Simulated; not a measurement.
# Cd: a trial structure relaxed, part 2 of 3

Where does Cd go from the start given, grey arsenic (A7) type (R-3m, No. 166)?

DFT r2SCAN, scalar-relativistic, plane waves, PAW. The steps go on from the part before.

## (3) A loose first relaxation

input.yaml

```yaml
crystal:
  lattice:
    - [1.9157489346, 1.1060581631, 3.5525267142]
    - [-1.9157489346, 1.1060581631, 3.5525267142]
    - [0.0, -2.2121163262, 3.5525267142]
  atoms:
    - { symbol: Cd, position: [0.22754, 0.22754, 0.22754] }
    - { symbol: Cd, position: [0.77246, 0.77246, 0.77246] }
basis:
  ecutwfc: 500
kpoints:
  mp_grid: { grid: [6, 6, 6] }
hamiltonian:
  xc: r2scan
scf:
  occupations: { method: gaussian, width: 0.1 }
  lower_state_search: "off"
output:
  forces: true
  stress: true
  eigenvalues: true
relax:
  adjacent_minimum: "off"
  f_tol: 0.04
  max_steps: 70
  cell: { stress_tol: 0.4 }
```

Log:

```text
Warning: RAYON_NUM_THREADS=1 ignored (pool sized by the plan → 1); use --threads N
Engine: dft, aarch64-unknown-linux-gnu
Pseudopotentials: kind: paw
Pseudopotential: Cd, paw, valence charge 20, recommended cutoff 500 eV (meta_gga), Cd.paw
Functional definition: r2SCAN
  parameter k0 = 0.174
  parameter k1 = 0.065
  parameter a1 = 4.9479
  exchange = r2scan_x(k0 = k0, k1 = k1, a1 = a1)
  correlation = r2scan_c
Crystal: 2 atoms, lattice volume = 45.165 Å³
Basis set: ecut = 500 eV, 1135 PW (Γ), exchange–correlation on 128×128×128 points (64 copies of the dense FFT grid, shifted against one another)
Bands: 24, of which v1, the nominal top of the filled ones, is band 20 counted from 1 (19 counted from 0)
Symmetry: 12 space group operations
Space group: R-3m (ITA 166), of the structure as read, at distance tolerance 3.6e-5 Å
k-points: 32 of 216
Non-local potential: Cd, projectors of the file, l = 0: 3, l = 1: 2, l = 2: 2, l = 3: 1
PAW form: soft (Blöchl's): semilocal exchange-correlation on the pseudo side does not see the compensation charge
PAW frozen core: Cd, regenerated for the run's functional (the file was generated under x = pbe(κ = 0.804, μ = 0.2195149727645171), c = pbe(β = 0.06672455060314922))
PAW one-centre angular grid: Cd, 590 points (default); XC on 160 Gauss nodes
Initial density: superposition of atomic densities (neutral atoms: chi_scale 0, normalization atom), corrected by the library's trained network
Initial wavefunctions: pseudopotential atomic-orbital guess
Functional: x = r2scan, c = r2scan; τ floored in thin density (d = 2e-4 eV/Å³)
SCF iter   1: F=-16535.378288 eV  HF=-16535.370697 eV  |F-HF|=7.59e-3  |Δ(HF+E_count)|=         —  Δρ=6.23e-3  dr2=1.31e-2  dr2_τ=8.66e-3  ethr=1.77e-3  ⟨swp⟩=5.7  Hψ=3164  notcnv=0
preconditioner: auto → none  [insulator: Δε(μ)=0.211 eV  Ē_g=13.791 eV  σ=0.100 eV  W_gap=0.66  n_scr=14 (ndim 8)  ℏωp=27.1 eV  f_vac=0.003  D(μ)=0.62/eV (n_scr^D=0)  ε∞_Penn≈4.9]
SCF iter   2: F=-16535.383320 eV  HF=-16535.383489 eV  |F-HF|=1.69e-4  |Δ(HF+E_count)|=   1.28e-2  Δρ=3.24e-3  dr2=1.48e-3  dr2_τ=4.10e-4  ethr=3.28e-5  ⟨swp⟩=2.0  Hψ=1656  notcnv=0  defer=7
SCF iter   3: F=-16535.383557 eV  HF=-16535.383565 eV  |F-HF|=7.61e-6  |Δ(HF+E_count)|=   7.54e-5  Δρ=1.19e-3  dr2=2.74e-4  dr2_τ=3.27e-5  ethr=3.71e-6  ⟨swp⟩=2.0  Hψ=1256  notcnv=0  defer=7
SCF iter   4: F=-16535.383607 eV  HF=-16535.383607 eV  |F-HF|=2.57e-8  |Δ(HF+E_count)|=   4.17e-5  Δρ=1.01e-4  dr2=4.00e-6  dr2_τ=1.21e-6  ethr=6.85e-7  ⟨swp⟩=2.0  Hψ=1235  notcnv=0  defer=7
SCF iter   5: F=-16535.383592 eV  HF=-16535.383592 eV  |F-HF|=4.51e-7  |Δ(HF+E_count)|=   1.49e-5  Δρ=3.87e-5  dr2=3.72e-7  dr2_τ=6.94e-8  ethr=1.00e-8  ⟨swp⟩=2.0  Hψ=1143  notcnv=0  defer=7
SCF iter   6: F=-16535.383592 eV  HF=-16535.383592 eV  |F-HF|=1.56e-8  |Δ(HF+E_count)|=   5.82e-7  Δρ=1.12e-5  dr2=6.19e-8  dr2_τ=3.61e-9  ethr=2.50e-10  ⟨swp⟩=6.3  Hψ=3150  notcnv=0
SCF 1 converged in 6 iterations: F = -16535.383592 eV  dr2 = 6.19e-8
relax step   1: F+E_penalty+E_count = -16535.38359237 eV  Δ(F+E_penalty+E_count) = +0.000e0 eV  max|allowed force component| = 2.359e0 eV/Å  Δτ_max = 0.0000 Å  P = +13.052 GPa  Ω = 45.165 Å³  (6 SCF iters, dr2 threshold 1.00e-7 eV, accepted)
Crystal: 2 atoms, lattice volume = 49.550 Å³
Basis set: ecut = 500 eV, 1297 PW (Γ), exchange–correlation on 128×128×128 points (64 copies of the dense FFT grid, shifted against one another)
Initial density: handed on by an earlier stage of this run
Initial wavefunctions: those handed on with the density
iter 1 solved again at ethr=4.57e-4 eV; its pass at ethr=3.10e-3 eV (dr2=1.83e-1 eV) is discarded
SCF iter   1: F=-16535.774577 eV  HF=-16534.386710 eV  |F-HF|=1.39e0  |Δ(HF+E_count)|=         —  Δρ=1.79e-2  dr2=1.84e-1  dr2_τ=1.11e1  ethr=4.57e-4  ⟨swp⟩=1.0  Hψ=4652  notcnv=0
preconditioner: auto → none  [insulator: Δε(μ)=0.202 eV  Ē_g=13.143 eV  σ=0.100 eV  W_gap=0.73  n_scr=14 (ndim 8)  ℏωp=25.8 eV  f_vac=0.012  D(μ)=0.53/eV (n_scr^D=0)  ε∞_Penn≈4.9]
SCF iter   2: F=-16535.972647 eV  HF=-16536.067613 eV  |F-HF|=9.50e-2  |Δ(HF+E_count)|=    1.68e0  Δρ=1.35e-2  dr2=1.23e-1  dr2_τ=7.64e-3  ethr=4.57e-4  ⟨swp⟩=3.1  Hψ=1786  notcnv=0
SCF iter   3: F=-16536.017695 eV  HF=-16536.030236 eV  |F-HF|=1.25e-2  |Δ(HF+E_count)|=   3.74e-2  Δρ=5.63e-3  dr2=2.00e-2  dr2_τ=3.98e-4  ethr=3.08e-4  ⟨swp⟩=3.0  Hψ=1569  notcnv=0  defer=5
SCF iter   4: F=-16536.025036 eV  HF=-16536.025278 eV  |F-HF|=2.41e-4  |Δ(HF+E_count)|=   4.96e-3  Δρ=1.15e-3  dr2=5.30e-4  dr2_τ=7.30e-5  ethr=5.00e-5  ⟨swp⟩=2.0  Hψ=1359  notcnv=0  defer=5
SCF iter   5: F=-16536.025237 eV  HF=-16536.025244 eV  |F-HF|=6.08e-6  |Δ(HF+E_count)|=   3.42e-5  Δρ=4.60e-4  dr2=6.75e-5  dr2_τ=8.13e-6  ethr=1.32e-6  ⟨swp⟩=2.0  Hψ=1271  notcnv=0  defer=5
SCF iter   6: F=-16536.025271 eV  HF=-16536.025278 eV  |F-HF|=7.34e-6  |Δ(HF+E_count)|=   3.47e-5  Δρ=1.99e-4  dr2=1.70e-5  dr2_τ=1.00e-6  ethr=1.69e-7  ⟨swp⟩=2.0  Hψ=1153  notcnv=0  defer=6
SCF iter   7: F=-16536.025275 eV  HF=-16536.025280 eV  |F-HF|=4.59e-6  |Δ(HF+E_count)|=   1.68e-6  Δρ=1.05e-4  dr2=7.22e-6  dr2_τ=9.61e-8  ethr=4.25e-8  ⟨swp⟩=3.0  Hψ=1143  notcnv=0  defer=6
SCF iter   8: F=-16536.025277 eV  HF=-16536.025278 eV  |F-HF|=8.66e-7  |Δ(HF+E_count)|=   1.56e-6  Δρ=4.23e-5  dr2=1.37e-6  dr2_τ=1.06e-8  ethr=1.80e-8  ⟨swp⟩=2.3  Hψ=1150  notcnv=0  defer=6
SCF iter   9: F=-16536.025278 eV  HF=-16536.025278 eV  |F-HF|=1.15e-7  |Δ(HF+E_count)|=   3.52e-7  Δρ=1.51e-5  dr2=1.79e-7  dr2_τ=1.45e-9  ethr=5.00e-10  ⟨swp⟩=3.1  Hψ=2801  notcnv=0
SCF 2 converged in 9 iterations: F = -16536.025278 eV  dr2 = 1.79e-7
relax step   2: F+E_penalty+E_count = -16536.02527781 eV  Δ(F+E_penalty+E_count) = -6.417e-1 eV  max|allowed force component| = 3.160e-1 eV/Å  Δτ_max = 0.1917 Å  P = +1.430 GPa  Ω = 49.550 Å³  energy of the carried Pulay correction = -2.565e-3 eV  (9 SCF iters, dr2 threshold 2.00e-7 eV, accepted)
Crystal: 2 atoms, lattice volume = 50.107 Å³
Basis set: ecut = 500 eV, 1273 PW (Γ), exchange–correlation on 128×128×128 points (64 copies of the dense FFT grid, shifted against one another)
iter 1 solved again at ethr=2.62e-5 eV; its pass at ethr=3.10e-3 eV (dr2=1.05e-2 eV) is discarded
SCF iter   1: F=-16536.025458 eV  HF=-16535.836097 eV  |F-HF|=1.89e-1  |Δ(HF+E_count)|=         —  Δρ=3.65e-3  dr2=1.05e-2  dr2_τ=3.79e-1  ethr=2.62e-5  ⟨swp⟩=1.0  Hψ=4153  notcnv=0
preconditioner: auto → none  [insulator: Δε(μ)=0.197 eV  Ē_g=12.972 eV  σ=0.100 eV  W_gap=0.75  n_scr=14 (ndim 8)  ℏωp=25.7 eV  f_vac=0.013  D(μ)=0.64/eV (n_scr^D=0)  ε∞_Penn≈4.9]
SCF iter   2: F=-16536.041500 eV  HF=-16536.047762 eV  |F-HF|=6.26e-3  |Δ(HF+E_count)|=   2.12e-1  Δρ=2.90e-3  dr2=9.13e-3  dr2_τ=4.23e-4  ethr=2.62e-5  ⟨swp⟩=2.2  Hψ=1672  notcnv=0
SCF iter   3: F=-16536.044334 eV  HF=-16536.045319 eV  |F-HF|=9.86e-4  |Δ(HF+E_count)|=   2.44e-3  Δρ=1.41e-3  dr2=1.88e-3  dr2_τ=2.19e-5  ethr=2.28e-5  ⟨swp⟩=2.1  Hψ=1267  notcnv=0
SCF iter   4: F=-16536.044874 eV  HF=-16536.044988 eV  |F-HF|=1.14e-4  |Δ(HF+E_count)|=   3.31e-4  Δρ=6.31e-4  dr2=2.84e-4  dr2_τ=5.22e-6  ethr=4.70e-6  ⟨swp⟩=2.4  Hψ=1279  notcnv=0
SCF iter   5: F=-16536.044934 eV  HF=-16536.044978 eV  |F-HF|=4.33e-5  |Δ(HF+E_count)|=   1.05e-5  Δρ=2.85e-4  dr2=7.85e-5  dr2_τ=6.93e-7  ethr=7.11e-7  ⟨swp⟩=2.7  Hψ=1296  notcnv=0
SCF iter   6: F=-16536.044946 eV  HF=-16536.044953 eV  |F-HF|=6.35e-6  |Δ(HF+E_count)|=   2.49e-5  Δρ=1.14e-4  dr2=1.17e-5  dr2_τ=6.05e-8  ethr=1.96e-7  ⟨swp⟩=2.6  Hψ=1152  notcnv=0
SCF iter   7: F=-16536.044949 eV  HF=-16536.044951 eV  |F-HF|=1.84e-6  |Δ(HF+E_count)|=   2.01e-6  Δρ=5.93e-5  dr2=3.26e-6  dr2_τ=1.46e-8  ethr=2.93e-8  ⟨swp⟩=1.1  Hψ=781  notcnv=0
SCF iter   8: F=-16536.044950 eV  HF=-16536.044950 eV  |F-HF|=3.40e-7  |Δ(HF+E_count)|=   6.54e-7  Δρ=2.52e-5  dr2=6.03e-7  dr2_τ=3.16e-9  ethr=8.16e-9  ⟨swp⟩=2.0  Hψ=1086  notcnv=0
SCF iter   9: F=-16536.044950 eV  HF=-16536.044950 eV  |F-HF|=8.42e-8  |Δ(HF+E_count)|=   1.18e-7  Δρ=1.23e-5  dr2=1.46e-7  dr2_τ=6.85e-10  ethr=5.00e-10  ⟨swp⟩=3.9  Hψ=2321  notcnv=0
the search or the solves at the SCF's close seem to have found levels that the self-consistency loop had missed (the run counts 1). By its estimate they hold under 1e-12 electrons; where the run keeps them, the occupations were computed again with them
SCF 3 converged in 9 iterations: F = -16536.044950 eV  dr2 = 1.46e-7
relax step   3: F+E_penalty+E_count = -16536.04494979 eV  Δ(F+E_penalty+E_count) = -1.967e-2 eV  max|allowed force component| = 8.228e-2 eV/Å  Δτ_max = 0.0351 Å  P = +0.653 GPa  Ω = 50.107 Å³  energy of the carried Pulay correction = -2.874e-3 eV  (9 SCF iters, dr2 threshold 2.00e-7 eV, accepted)
[... from here on, the SCF cycles and remarks between the steps are left out ...]
relax step   4: F+E_penalty+E_count = -16536.04795327 eV  Δ(F+E_penalty+E_count) = -3.003e-3 eV  max|allowed force component| = 2.126e-3 eV/Å  Δτ_max = 0.0123 Å  P = +0.135 GPa  Ω = 50.731 Å³  energy of the carried Pulay correction = -3.216e-3 eV  (6 SCF iters, dr2 threshold 2.00e-7 eV, accepted)
relax step   5: F+E_penalty+E_count = -16536.05173936 eV  Δ(F+E_penalty+E_count) = -3.786e-3 eV  max|allowed force component| = 5.373e-2 eV/Å  Δτ_max = 0.0089 Å  P = -0.306 GPa  Ω = 51.265 Å³  energy of the carried Pulay correction = -3.505e-3 eV  (6 SCF iters, dr2 threshold 2.00e-7 eV, accepted)
relax step   6: F+E_penalty+E_count = -16536.05940467 eV  Δ(F+E_penalty+E_count) = -7.665e-3 eV  max|allowed force component| = 1.004e-1 eV/Å  Δτ_max = 0.0073 Å  P = -0.721 GPa  Ω = 51.568 Å³  energy of the carried Pulay correction = -3.668e-3 eV  (9 SCF iters, dr2 threshold 2.00e-7 eV, accepted)
relax step   7: F+E_penalty+E_count = -16536.10079879 eV  Δ(F+E_penalty+E_count) = -4.139e-2 eV  max|allowed force component| = 6.346e-2 eV/Å  Δτ_max = 0.0069 Å  P = -0.860 GPa  Ω = 50.195 Å³  energy of the carried Pulay correction = -2.922e-3 eV  (9 SCF iters, dr2 threshold 2.00e-7 eV, accepted)
relax step   8: F+E_penalty+E_count = -16536.13290059 eV  Δ(F+E_penalty+E_count) = -3.210e-2 eV  max|allowed force component| = 6.969e-2 eV/Å  Δτ_max = 0.0164 Å  P = +0.112 GPa  Ω = 47.657 Å³  energy of the carried Pulay correction = -1.487e-3 eV  (10 SCF iters, dr2 threshold 2.00e-7 eV, accepted)
relax step   9: F+E_penalty+E_count = -16536.15237856 eV  Δ(F+E_penalty+E_count) = -1.948e-2 eV  max|allowed force component| = 1.012e-3 eV/Å  Δτ_max = 0.0075 Å  P = +0.005 GPa  Ω = 47.267 Å³  energy of the carried Pulay correction = -1.260e-3 eV  (10 SCF iters, dr2 threshold 2.00e-7 eV, accepted)
relax step  10: F+E_penalty+E_count = -16536.25484517 eV  Δ(F+E_penalty+E_count) = -1.025e-1 eV  max|allowed force component| = 2.054e-2 eV/Å  Δτ_max = 0.0016 Å  P = -0.130 GPa  Ω = 45.750 Å³  energy of the carried Pulay correction = -3.562e-4 eV  (9 SCF iters, dr2 threshold 2.00e-7 eV, accepted)
relax step  11: F+E_penalty+E_count = -16536.28815619 eV  Δ(F+E_penalty+E_count) = -3.331e-2 eV  max|allowed force component| = 2.842e-2 eV/Å  Δτ_max = 0.0038 Å  P = +0.727 GPa  Ω = 43.793 Å³  energy of the carried Pulay correction = +8.544e-4 eV  (10 SCF iters, dr2 threshold 2.00e-7 eV, accepted)
relax step  12: F+E_penalty+E_count = -16536.28951510 eV  Δ(F+E_penalty+E_count) = -1.359e-3 eV  max|allowed force component| = 4.826e-2 eV/Å  Δτ_max = 0.0018 Å  P = -0.513 GPa  Ω = 44.957 Å³  energy of the carried Pulay correction = +1.282e-4 eV  (6 SCF iters, dr2 threshold 2.00e-7 eV, accepted)
relax step  13: F+E_penalty+E_count = -16536.28999117 eV  Δ(F+E_penalty+E_count) = -4.761e-4 eV  max|allowed force component| = 1.228e-3 eV/Å  Δτ_max = 0.0040 Å  P = +0.173 GPa  Ω = 44.651 Å³  energy of the carried Pulay correction = +3.173e-4 eV  (5 SCF iters, dr2 threshold 2.00e-7 eV, accepted)
relax step  14: F+E_penalty+E_count = -16536.29084942 eV  Δ(F+E_penalty+E_count) = -8.582e-4 eV  max|allowed force component| = 1.398e-4 eV/Å  Δτ_max = 0.0001 Å  P = -0.044 GPa  Ω = 44.663 Å³  energy of the carried Pulay correction = +3.098e-4 eV  (5 SCF iters, dr2 threshold 2.00e-7 eV, accepted)
relax step  15: F+E_penalty+E_count = -16536.30367065 eV  Δ(F+E_penalty+E_count) = -1.282e-2 eV  max|allowed force component| = 1.280e-4 eV/Å  Δτ_max = 0.0000 Å  P = +0.317 GPa  Ω = 44.663 Å³  stress off target by 1.02e0 GPa  SCF on the basis re-selected at this cell (its energy is not comparable with the rows above)  (5 SCF iters)
relax step  16: F+E_penalty+E_count = -16536.30496904 eV  Δ(F+E_penalty+E_count) = -1.298e-3 eV  max|allowed force component| = 2.608e-4 eV/Å  Δτ_max = 0.0000 Å  P = +0.080 GPa  Ω = 44.768 Å³  energy of the carried Pulay correction = -7.074e-5 eV  (5 SCF iters, dr2 threshold 2.00e-7 eV, accepted)
iter 1 solved again at ethr=3.52e-9 eV; its pass at ethr=3.10e-3 eV (dr2=1.41e-6 eV) is discarded
SCF iter   1: F=-16536.305042 eV  HF=-16536.305042 eV  |F-HF|=1.68e-7  |Δ(HF+E_count)|=         —  Δρ=2.15e-5  dr2=1.79e-7  dr2_τ=2.85e-7  ethr=3.52e-9  ⟨swp⟩=3.7  Hψ=5157  notcnv=0
SCF iter   2: F=-16536.305042 eV  HF=-16536.305042 eV  |F-HF|=4.70e-8  |Δ(HF+E_count)|=   1.42e-7  Δρ=1.05e-5  dr2=4.36e-8  dr2_τ=5.31e-9  ethr=4.48e-10  ⟨swp⟩=2.6  Hψ=1145  notcnv=0
SCF iter   3: F=-16536.305042 eV  HF=-16536.305042 eV  |F-HF|=5.78e-9  |Δ(HF+E_count)|=   5.55e-8  Δρ=5.27e-6  dr2=9.06e-9  dr2_τ=4.96e-10  ethr=1.09e-10  ⟨swp⟩=2.0  Hψ=1153  notcnv=0
SCF iter   4: F=-16536.305042 eV  HF=-16536.305042 eV  |F-HF|=2.07e-10  |Δ(HF+E_count)|=   1.30e-9  Δρ=7.60e-7  dr2=1.23e-10  dr2_τ=9.65e-12  ethr=3.20e-12  ⟨swp⟩=2.4  Hψ=2721  notcnv=0
SCF 17 converged in 4 iterations: F = -16536.305042 eV  dr2 = 1.23e-10
relax step  17: F+E_penalty+E_count = -16536.30504184 eV  Δ(F+E_penalty+E_count) = -7.280e-5 eV  max|allowed force component| = 2.584e-4 eV/Å  Δτ_max = 0.0000 Å  P = +0.082 GPa  Ω = 44.768 Å³  stress off target by 3.90e-1 GPa  SCF on the basis re-selected at this cell (its energy is not comparable with the rows above)  (4 SCF iters)
basis re-selected at this cell: Δ(F+E_penalty+E_count) = -7.280e-5 eV, ΔP = +0.002 GPa vs the last step (what re-selecting the basis moved, of the pressure what is left beyond the Pulay correction that the steps carried, after the strain that the cell walked since its last selection, with what the two solves' SCF thresholds leave and, on support functions, any second-order correction that the steps lacked; it is no measure of the basis error at this ecutwfc). This SCF's stress stands 3.90e-1 GPa from its target on what of the cell is left free (relax.cell.stress_tol is 4.00e-1 GPa) and its largest allowed force component is 2.58e-4 eV/Å (relax.f_tol is 4.00e-2 eV/Å): within both
SCF converged after 4 iterations
Free energy (F): -16536.305042 eV
Harris-Foulkes:  -16536.305042 eV  (|F-HF|=2.07e-10)
Internal energy: -16536.299022 eV  (E = F + TS)
E sigma→0 (E₀):  -16536.302032 eV
Entropy (-TS):   -0.006020 eV (-3.010 meV/atom)
Fermi energy:    13.573309 eV
--- Per-component energies (eV) ---
  E_band       = -861.091865
  E_kinetic    = 1011.103987
  E_local      = -6002.542106  (includes V_loc(G=0)·N_el)
  E_nonlocal   = 65.407755
  E_hartree    = 2820.493453
  E_xc         = -337.676011
  E_vxc        = -494.052644  (∫ρ·V_xc dr)
  E_paw        = -8208.848088  (= ΣΔE_a)
  E_vpaw       = -1117.282285  (= ΣTr[D̂ρ^β])
  E_aug_tail   = 0.000011  (compensation charges beyond the density's cutoff)
  E_vtau       = 35.286656  (kinetic-family band-sum trace: ∫τ·v_τ [+ j·A + Jᵃ·Aᵃ] dr)
  E_ewald      = -5883.108481
  E_core_change = -1.129541  (= ΣΔE_core)
  E_smearing   = -0.006020  (= −TS)
  E_closure    = -0.000000  (closes the sum)
  Σ components = -16536.305042   (vs F -16536.305042, Δ=0.00e0)
--- Forces (eV/Å), atoms counted from 1 ---
  atom   1  Cd     0.00000000    -0.00000000     0.00025837
  atom   2  Cd    -0.00000000     0.00000000    -0.00025837
  max |Σ_I F_I| component: 5.65e-22 eV/Å
--- Stress (GPa, compression-positive) ---
       -0.072382      -0.000000      -0.000000
       -0.000000      -0.072382      -0.000000
       -0.000000      -0.000000       0.389647
  P = ⅓ Tr σ = 0.0816 GPa (0.816 kbar)
--- Band table (eV; the first three rows and the last of 32) ---
  k-point 0: bands = ["-92.0380", "-92.0321", "-52.1995", "-52.1691", "-52.1691", "-52.1542", "-52.1542", "-52.1430", "3.8591", "4.0609", "4.0609", "4.2758", "4.2758", "4.6239", "4.8917", "4.8917", "5.0894", "5.3357", "5.3357", "12.7244", "15.0484", "24.1653", "24.1653", "25.5962"]
  k-point 1: bands = ["-92.0375", "-92.0324", "-52.1954", "-52.1708", "-52.1689", "-52.1579", "-52.1559", "-52.1465", "4.0007", "4.0536", "4.1528", "4.2429", "4.4048", "4.6678", "4.7902", "4.9300", "5.0954", "5.2514", "5.7143", "13.1816", "15.8213", "20.2684", "23.1276", "23.8563"]
  k-point 2: bands = ["-92.0361", "-92.0332", "-52.1845", "-52.1735", "-52.1676", "-52.1661", "-52.1601", "-52.1563", "4.0709", "4.1355", "4.3661", "4.3798", "4.5275", "4.6640", "4.6688", "4.7137", "5.0065", "5.0523", "7.6512", "14.1195", "15.4341", "18.2247", "19.8125", "21.9467"]
  k-point 31: bands = ["-92.0350", "-92.0350", "-52.1713", "-52.1713", "-52.1617", "-52.1617", "-52.1617", "-52.1617", "4.3113", "4.3114", "4.4940", "4.4940", "4.4940", "4.4940", "4.7483", "4.7483", "4.7484", "4.7484", "7.1676", "7.1679", "24.1453", "24.1457", "25.4038", "25.4038"]
--- Relaxed structure (15 steps of the walk, 15 accepted, 2 SCFs on fresh bases) ---
  F+E_penalty+E_count = -16536.30504184 eV   max|allowed force component| = 2.584e-4 eV/Å   (the final SCF, on the basis selected at the relaxed cell)
  cell:  # Å, volume = 44.7676 Å³
    - [1.677665852911909, 0.968600831788934, 4.591579576155417]
    - [-1.677665852911909, 0.968600831788934, 4.591579576155417]
    - [6.089062157065502e-34, -1.937201663577868, 4.591579576155417]
  atoms:
    - { symbol: Cd, position: [0.24999806255702378, 0.24999806255702378, 0.24999806255702378] }
    - { symbol: Cd, position: [0.7500019374429765, 0.7500019374429765, 0.7500019374429765] }
```

It took 90 s on 1 thread of an Arm CPU, shared host; peak memory 0.6 GiB.

Step by step:

| step | E - E(step 1) (eV/cell) | largest force component (eV/Å) | pressure (GPa) | volume (Å³) |
| --- | --- | --- | --- | --- |
| 1 | 0.0000 | 2.3586 | 13.05 | 45.17 |
| 2 | -0.6417 | 0.3160 | 1.43 | 49.55 |
| 3 | -0.6614 | 0.0823 | 0.65 | 50.11 |
| 4 | -0.6644 | 0.0021 | 0.13 | 50.73 |
| 5 | -0.6681 | 0.0537 | -0.31 | 51.27 |
| 6 | -0.6758 | 0.1004 | -0.72 | 51.57 |
| 7 | -0.7172 | 0.0635 | -0.86 | 50.19 |
| 8 | -0.7493 | 0.0697 | 0.11 | 47.66 |
| 9 | -0.7688 | 0.0010 | 0.01 | 47.27 |
| 10 | -0.8713 | 0.0205 | -0.13 | 45.75 |
| 11 | -0.9046 | 0.0284 | 0.73 | 43.79 |
| 12 | -0.9059 | 0.0483 | -0.51 | 44.96 |
| 13 | -0.9064 | 0.0012 | 0.17 | 44.65 |
| 14 | -0.9073 | 0.0001 | -0.04 | 44.66 |
| 15 | -0.9201 | 0.0001 | 0.32 | 44.66 |
| 16 | -0.9214 | 0.0003 | 0.08 | 44.77 |
| 17 | -0.9214 | 0.0003 | 0.08 | 44.77 |

Step 1 is the start. Steps 15, 17 each repeat the geometry before them on a plane-wave basis chosen anew, so the energy can jump there without any move.

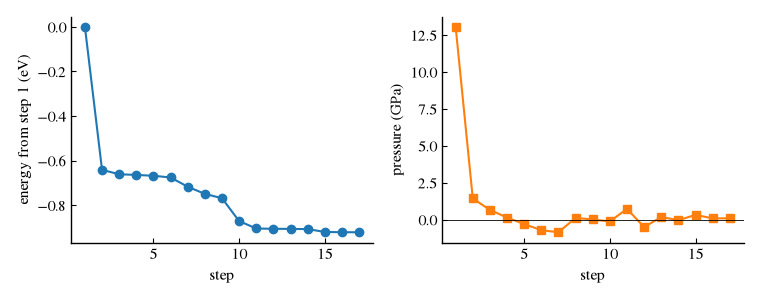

Energy and pressure along the relaxation.

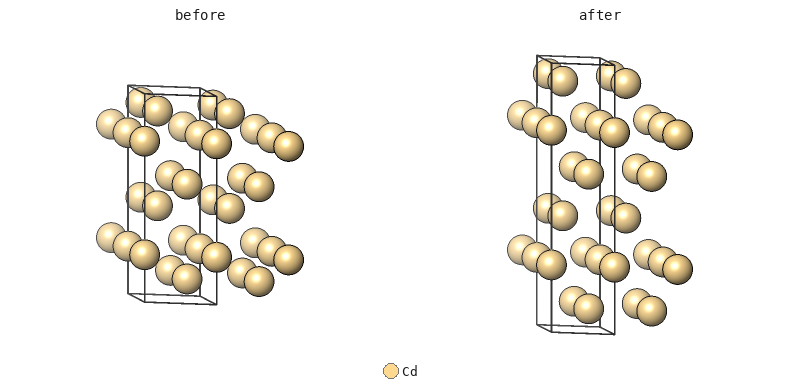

The structure before (left) and after (right) the relaxation, drawn at the same scale.

Lengths and angles in the start's conventional setting:

|  | before | after | change |
| --- | --- | --- | --- |
| a (Å) | 3.831 | 3.355 | -12.4 % |
| b (Å) | 3.831 | 3.355 | -12.4 % |
| c (Å) | 10.658 | 13.775 | +29.2 % |
| volume (Å³/atom) | 22.58 | 22.38 | -0.9 % |
| shortest distance (Å) | 2.565 | 3.004 | +17.1 % |
| space group (0.01 Å) | R-3m | R-3m | same |

The run keeps the 12 symmetry operations of the start, so it could not have lowered the symmetry.

(Continued in part 3 of 3.)
